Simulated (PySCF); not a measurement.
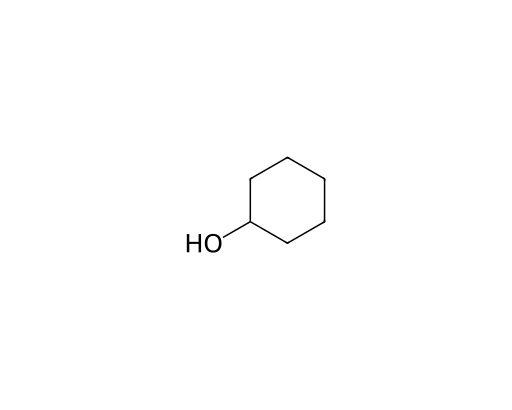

Figure made from data computed with PySCF.

Skeletal drawing of a molecule.

Q: Give its SMILES.

A: OC1CCCCC1

Q: What is the molecular formula?

A: C6H12O.

Q: An optimisation with PBE0-D3(BJ)/def2-SVP gave a structure of which point group?

A: Cs.

Cost: the PBE0-D3(BJ)/def2-SVP geometry optimisation behind this (19 atoms in its input) needed 67 s of wall time on one thread (processor not recorded).
